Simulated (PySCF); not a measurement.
## Electronic structure of C3H8Cl3NSi (Si(NMeEt)Cl3) in real space

The calculation's input:

```
{"job": {"kind": "nmr", "xc": "PBE0", "basis": "pcSseg-1"}, "charge": 0, "multiplicity": 1}
Si    -0.193654     0.501432    -1.816583
N     -0.321005     0.497736    -0.120510
C      0.345560     1.522670     0.656900
C     -0.734153    -0.685029     0.621721
C      0.402455    -1.629277     0.985881
H     -0.289703     1.822766     1.508094
H      1.321446     1.193293     1.056592
H      0.518045     2.418446     0.043821
H     -1.253563    -0.342219     1.534739
H     -1.487243    -1.224268     0.027891
H      0.023535    -2.486365     1.563190
H      0.894331    -2.018166     0.080730
H      1.170194    -1.130067     1.596631
Cl     1.649208    -0.106422    -2.509656
Cl    -0.488557     2.395839    -2.547294
Cl    -1.591266    -0.764299    -2.615718
```

Run with:

```sh
OMP_NUM_THREADS=1 python probes_run.py task.json out
```

Geometry: PBE0-D3(BJ)/def2-SVP.

Theory: PySCF, PBE0/pcSseg-1, SCF density, gas phase, non-relativistic.

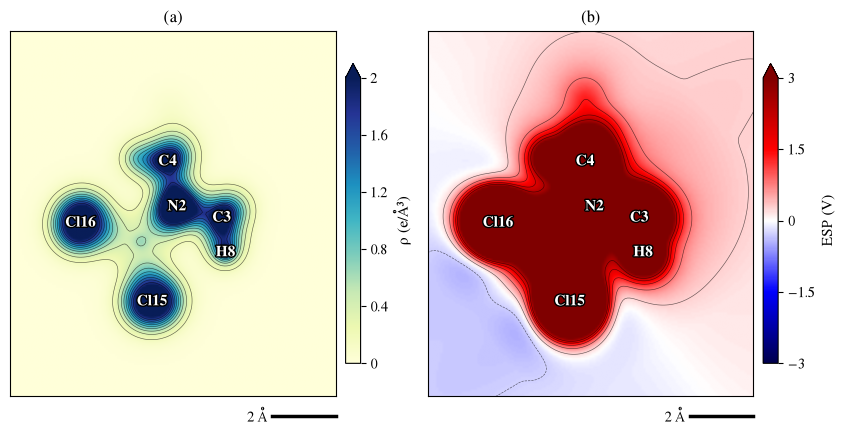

Figure 1. (a) electron density; (b) molecular electrostatic potential on the plane of atoms N2, C3 and H8.

### Describe what can be read from this map.

Atoms in the plane: N, C, H and Cl.
C–N (1.45 Å): the density is about 1.9 e/Å³ at the midpoint.
C–H (1.10 Å): the density is about 2 e/Å³ at the midpoint.
In this plane, outside the dense part of the molecule, the potential is most negative (−0.5 V) near Cl15.

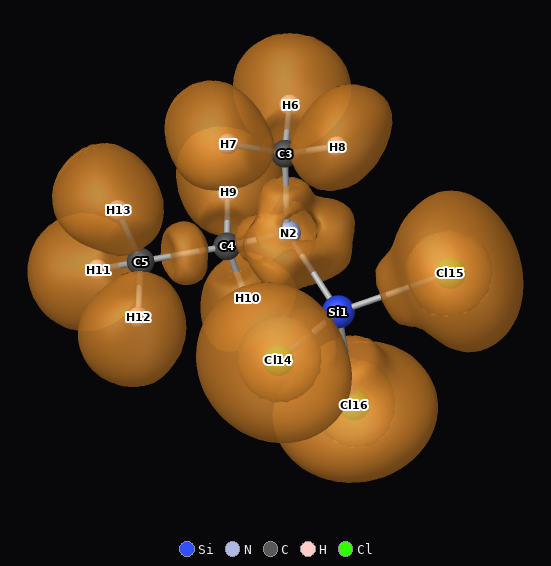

Figure 2. Isosurface of the electron localisation function at 0.75 (orange), seen at a tilt. Core shells and regions of very low density are left out.

### Describe the localisation domains.

The ELF exceeds this value in one region between bonded C–C atoms (shared pairs), eight regions around hydrogen nuclei, three regions on Cl in which the atom's valence shell and bonds are merged and one region on N in which the atom's valence shell and bonds are merged. Profiles from the grid: C–N (1.45 Å): the ELF peaks at about 0.90 between the atoms; a shared electron pair. C–C (1.52 Å): the ELF peaks at about 0.95 between the atoms (a covalent bond).

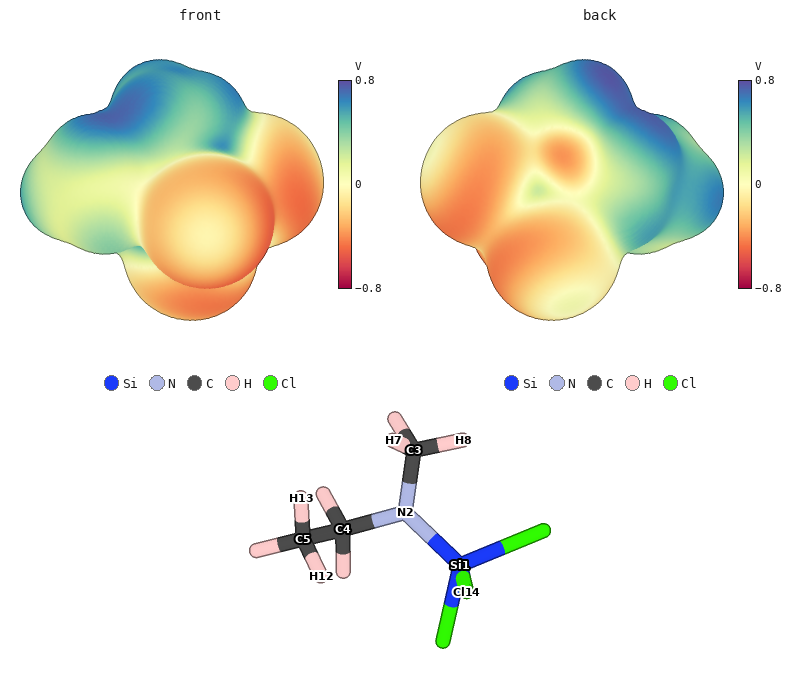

Figure 3. The molecular electrostatic potential painted on the density surface at 0.001 e/bohr³, seen from the front and from behind; red is negative and blue positive. The bare structure is drawn below in the same view.

### Where is the surface potential most negative and most positive?

The most negative region (about −0.5 V) lies over Cl14 and Cl15, the most positive (about +0.8 V) over H6, H7, H9 and H13.

### What dipole moment does the calculation give?

Its dipole moment is 3.04 D.

Run time: the PBE0/pcSseg-1 NMR shielding run behind this (16 atoms in its input) took 85 s of wall time on one thread of AMD EPYC, with a peak memory of 1.1 GiB. The host was shared, so the time is rough.
